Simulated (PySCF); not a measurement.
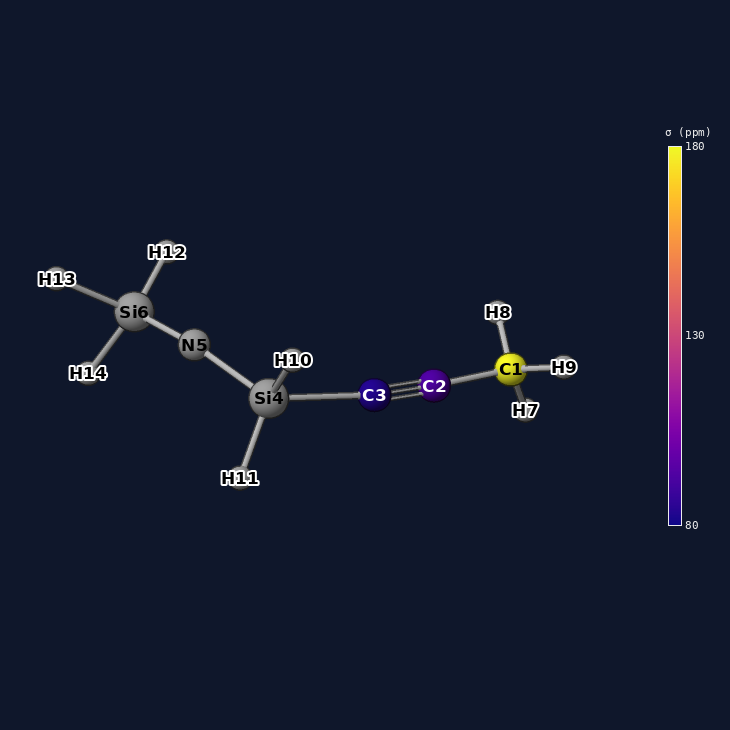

Atoms are coloured by their isotropic NMR shieldings (C only, the others grey). Charge −1, singlet. Geometry: a frame of a GFN2-xTB molecular-dynamics simulation, not a minimum. Method: GIAO PBE0/pcSseg-1 NMR shielding, non-relativistic, gas phase (PySCF 2.14.0).

Give the isotropic NMR shieldings of the C atoms atom by atom.

```tsv
atom	σ (ppm)
C1	178.3
C2	93.6
C3	83.5
```

Run time: the PBE0/pcSseg-1 NMR shielding run behind this (14 atoms in its input) needed 44 s of wall time on one thread (processor not recorded).
